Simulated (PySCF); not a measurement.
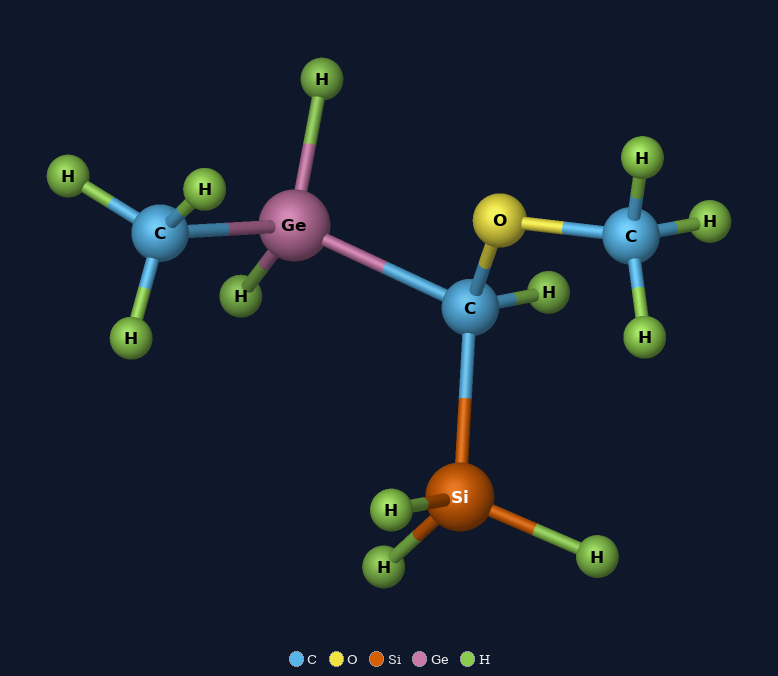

The geometry was computed by an optimisation with GFN2-xTB. No frequency run is at hand to confirm it as a minimum. Level of theory: B3LYP/def2-SVPD, gas phase (PySCF 2.14.0). Excitations: vertical, linear response.

Computed properties:

The species is C₃H₁₂GeOSi (`CO[C@@H]([SiH3])[GeH2][CH3]`).
- dipole moment: 0.91 D
- HOMO energy (Kohn–Sham orbital): −6.93 eV
- LUMO energy (Kohn–Sham orbital): 0.17 eV
- HOMO–LUMO gap: 7.10 eV
- mean static polarisability: 101.8 bohr³
- lowest vertical singlet excitation: 6.16 eV
- its oscillator strength: 0.017
- brightest of the 8 lowest singlets: 6.48 eV
- its oscillator strength: 0.08

The geometry is semi-empirical. Around Ge, Si such bond lengths and angles can be off by a tenth of an ångström or more and by several degrees, and values that hang on the shape move with them.

Cost: the TDDFT B3LYP/def2-SVPD run behind this (18 atoms in its input) needed 86 s of wall time on one thread (processor not recorded).
